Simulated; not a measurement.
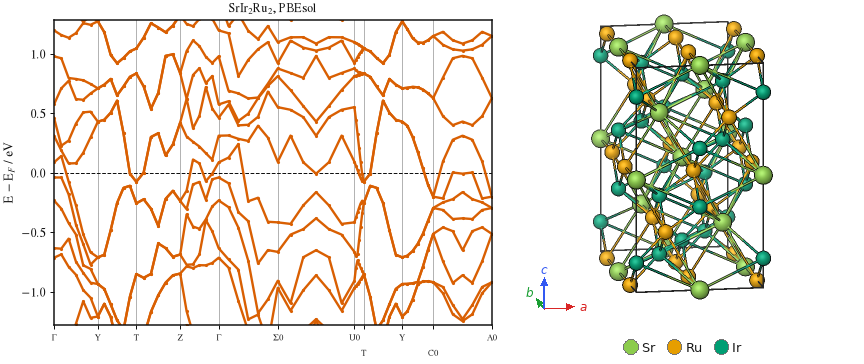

Source: calculation with the program.

Band structure, beside the structure. Energies are counted from the Fermi level. The path runs straight from each named point to the next. The path has few k points, so lines between them are rough.

Input of the run:

```
crystal:
  lattice:
    - [0.0, 5.017217, 3.215522]
    - [0.0, -5.017217, 3.215522]
    - [5.720929, 0.0, -3.215522]
  atoms:
    - { symbol: Sr, position: [0.0, 0.0, 0.0] }
    - { symbol: Sr, position: [0.75, 0.25, 0.5] }
    - { symbol: Ru, position: [0.323, 0.677, 0.0] }
    - { symbol: Ru, position: [0.677, 0.323, 0.0] }
    - { symbol: Ru, position: [0.427, 0.573, 0.5] }
    - { symbol: Ru, position: [0.073, 0.927, 0.5] }
    - { symbol: Ir, position: [0.3698, 0.3698, 0.7396] }
    - { symbol: Ir, position: [0.6302, 0.6302, 0.2604] }
    - { symbol: Ir, position: [0.3802, 0.8802, 0.7604] }
    - { symbol: Ir, position: [0.1198, 0.6198, 0.2396] }
  symmetry: { tolerance: 0.0003 }
kpoints:
  mp_grid: { grid: [6, 6, 6], shift: [0, 0, 0] }
  band_path:
    path:
      - [0.0, 0.0, 0.0]
      - [-0.5, 0.5, 0.0]
      - [-0.5, 0.5, 0.5]
      - [0.0, 0.0, 0.5]
      - [0.0, 0.0, 0.0]
      - [0.43166609, 0.43166609, -0.43166609]
      - [-0.43166609, 0.56833391, 0.43166609]
      - [-0.5, 0.5, 0.5]
      - [-0.5, 0.5, 0.0]
      - [-0.27370873, 0.72629127, -0.22629127]
      - [0.27370873, 0.27370873, 0.22629127]
    npoints: 6
magnetization:
  spin_polarized: false
scf:
  occupations: { method: fermi_dirac, width: 0.0222 }
  lower_state_search: "off"
  max_iter: 200
hamiltonian:
  pseudopotentials: { kind: paw }
  xc: pbesol
basis:
  ecutwfc: 420
  fft_grid_basis: typed
output:
  forces: true
  stress: true
  eigenvalues: true
  bader: true
  populations: true
  elf: true
  write_potential: true
  volumetric_format: npy
  dos:
    e_range: [-12, 8]
    de: 0.05
    projected: { site_lists: { Ir: [Ir], Ru: [Ru], Sr: [Sr] } }
checkpoint:
  read: saved_state
```

Q: Does this material conduct, going by its bands?

A: A metal: bands cross the Fermi level along this path.

Q: By band count a gap could open at this filling. What closes it?

A: The last band that the electron count would fill rises to 0.24 eV above the Fermi level between Γ and Σ0, leaving holes there, and the next band dips to 0.21 eV below it between C0 and A0, holding electrons: an overlap of 0.46 eV.

The structure was built from a prototype or by substitution, so it need not be a known phase. The atoms aren't at rest in this cell (largest force 0.5 eV/Å), so the relaxed material can differ. The cell is at 38 GPa in this functional. Spin-orbit coupling is left out, which matters for Ir.

Time and hardware: the run behind this (10 atoms in its input) needed 2.9 min (wall time) on one thread (processor not recorded). The program was a development build.
